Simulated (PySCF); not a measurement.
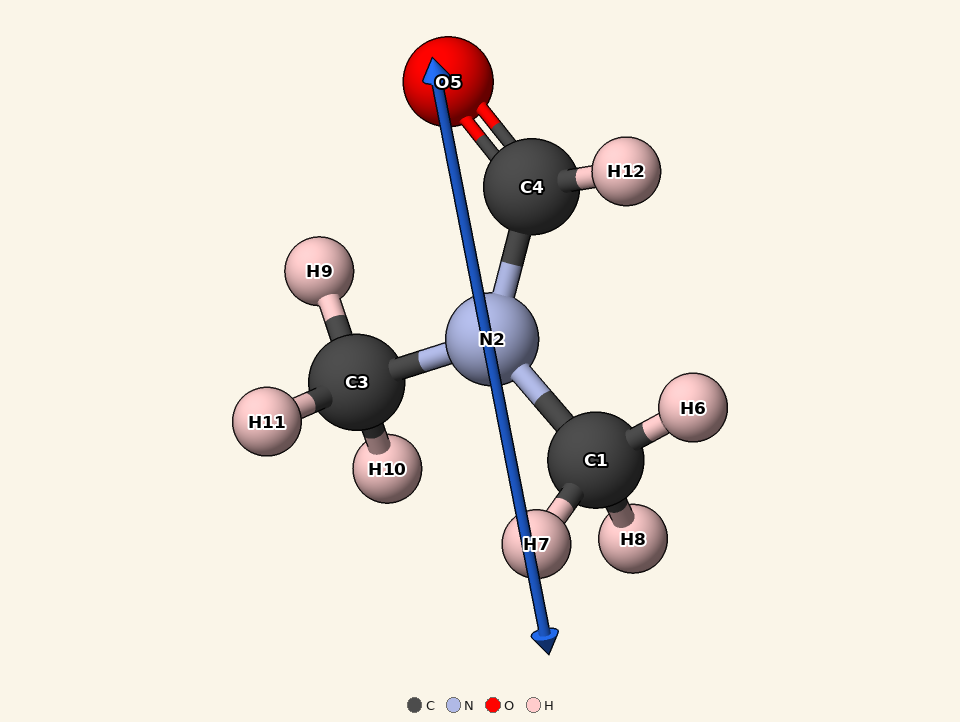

The double arrow shows the direction of the transition dipole to excited singlet state 2 (its length means nothing). Geometry: a frame of a GFN2-xTB molecular-dynamics simulation, not a minimum. Level of theory: TDDFT PBE0/def2-SVPD, vertical, gas phase, core orbitals frozen in the response (PySCF 2.14.0).

> Where does the transition lie, and how strong is it?

6.39 eV (194 nm), oscillator strength 0.074, mainly HOMO → LUMO+1 (weight 0.57); transition dipole 1.75 D.

The TDDFT PBE0/def2-SVPD run behind this (12 atoms in its input) needed 40 s (wall time) on one thread (processor not recorded).
